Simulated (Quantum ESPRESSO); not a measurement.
# Dipole at the next field: Sc2CCl2 MXene, 1 layer

How the rows were computed: Quantum ESPRESSO 7.5, PBE, GBRV ultrasoft; sawtooth field along the normal with dipole correction, ions clamped, threshold 1e-9 Ry; cell area 10.281 Å².

| field (V/Å) | dipole (e Å a cell) |
| --- | --- |
| 0 | −0.00002 |
| 0.1 | 0.03889 |
| 0.2 | 0.07784 |

**Question.** What is the dipole at 0.4 V/Å, and what electrostatic thickness 4πα/A follows from the rows?

**Worked estimate.** The slope is (0.07784 − (−0.00002))/0.2 = 0.3893 e Å²/V, so 4πα/A = 180.95 × 0.3893/10.281 = 6.85 Å. Linear response gives p = −0.00002 + 0.3893 × (0.4) = 0.15570 e Å; a parabola through the three rows gives 0.15586.

**Check.** p = 0.15575 e Å. The line misses by 0.0 % of the induced dipole and the parabola by 0.1 %. The response is linear over this range.

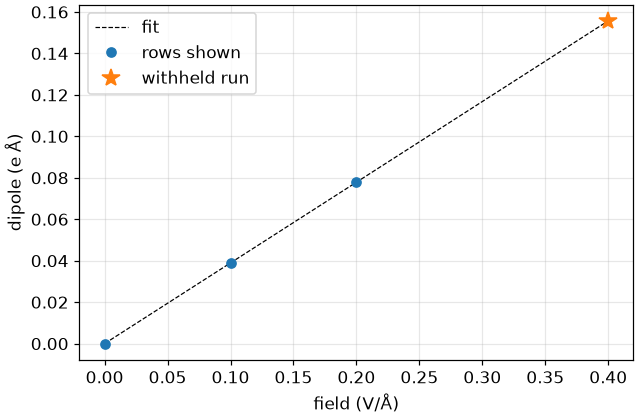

The rows shown, the fit and the withheld run.

Caveats: Electrons alone respond; local and semilocal functionals tend to overscreen.

Wall times in the study that this comes from, which may hold more runs than are used here (Quantum ESPRESSO's pw.x, SCF, PBE, Sc2CCl2, 5 atoms, k-mesh 12×12×1, cutoff 40 Ry): 4 runs, 94 s to 1.8 min each, on 4 MPI ranks of Arm Neoverse V1, shared host.
